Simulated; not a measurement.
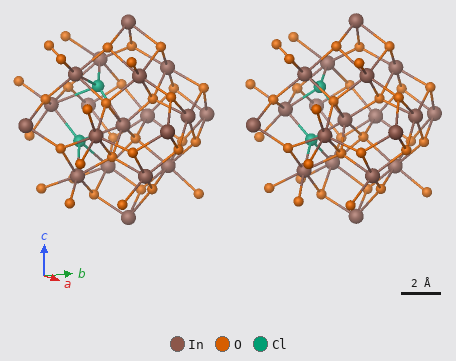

Two geometries of a defect cell of composition In32O46Cl2 (cell charge +1), drawn at one scale. One is the start of a relaxation, the other its converged end. Style: ball-and-stick. Shown: the atoms within 5.8 Å of the atom that moves most (axes of the cell of the calculation (origin shifted)), slightly off an axis.

Method: DFT, PBEsol, PAW, plane waves. Set-up: plane-wave cutoff 420 eV; k-point mesh 1 × 1 × 1; mesh shifted by (0.25, 0.25, 0.25); collinear spin; atoms relaxed in a fixed cell; force threshold 0.03 eV/Å; at most 80 steps.

**Which one is relaxed?**

The left one is the relaxed one. Over 4 geometry steps the energy falls by 8.931 eV per cell of the calculation. The largest force component goes from 8.6 to 0.022 eV/Å. The largest move is that of an In atom, 0.50 Å along [2 1 −1]. By element the largest moves are In 0.50 Å, Cl 0.32 Å, O 0.24 Å. The lattice vectors keep their values. Among the contacts that change: Cl–In 2.211 → 2.718 Å, Cl–In 2.228 → 2.713 Å, Cl–In 2.192 → 2.543 Å, Cl–In 2.177 → 2.516 Å. Among the angles between lasting bonds that change: O–In–O 109.2° → 131.0°, O–In–Cl 168.9° → 150.4°, In–O–In 98.6° → 116.5°. The program noted that the starting moments weren't kept.

Limits of the set-up: the cell is charged, on a uniform background, and energies carry no finite-size correction.

The PBEsol relaxation behind this (80 atoms in its input) took 6.3 s of wall time on one NVIDIA GB200 GPU, with 8 threads of Arm Neoverse V2. Command: `dft run in.yaml --threads 8 --pin off --max-ram 118750MiB --runs-dir r --events-out ev --progress --plain --backend cuda --devices 0, --max-vram 170GiB`. The host was shared, so the time is rough. The program was a development build.
